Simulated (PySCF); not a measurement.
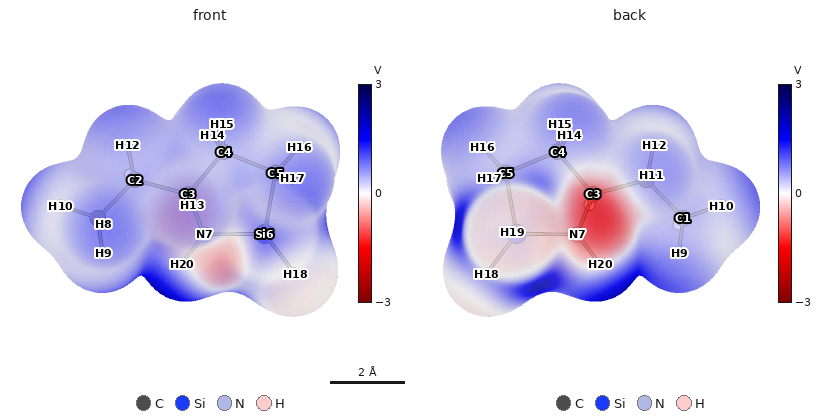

C5H13NSi. The molecular electrostatic potential painted on the density surface at 0.004 e/bohr³, seen from the front and from behind; the colour scale runs from red (negative) to blue (positive).

Geometry: GFN2-xTB.

All numbers below come from PySCF, PBE0/pcSseg-1, SCF density, gas phase, non-relativistic.

```xyz
20

C     2.6818    0.4145   -0.3204
C     1.5141   -0.5583   -0.4463
C     0.2629   -0.0967    0.3066
C    -0.8050   -1.1932    0.3553
C    -2.1481   -0.5482    0.6886
Si   -2.0710    1.1152   -0.2256
N    -0.3671    1.0314   -0.3541
H     2.9364    0.5693    0.7262
H     2.4396    1.3787   -0.7620
H     3.5582    0.0220   -0.8312
H     1.2560   -0.6891   -1.4994
H     1.8164   -1.5298   -0.0481
H     0.5546    0.1742    1.3355
H    -0.8666   -1.6499   -0.6345
H    -0.5295   -1.9690    1.0723
H    -2.9723   -1.1941    0.3954
H    -2.2304   -0.3923    1.7645
H    -2.5896    2.2250    0.5843
H    -2.6964    1.1037   -1.5522
H     0.2509    1.7974   -0.5577
```

Which sites attract a positive test charge, and which a negative one?

Answer. A positive charge is drawn to the negative regions and a negative charge to the positive ones. The most negative region (about −1.3 V) lies over N7, the most positive (about +2.0 V) over Si6 and H20. N7 is a likely acceptor of a hydrogen bond.

What dipole moment does the calculation give?

Answer. Its dipole moment is 0.85 D.

The PBE0/pcSseg-1 NMR shielding run behind this (20 atoms in its input) needed 65 s of wall time on one thread of Arm Neoverse N1, with a peak memory of 0.85 GiB. The host was shared with other jobs.
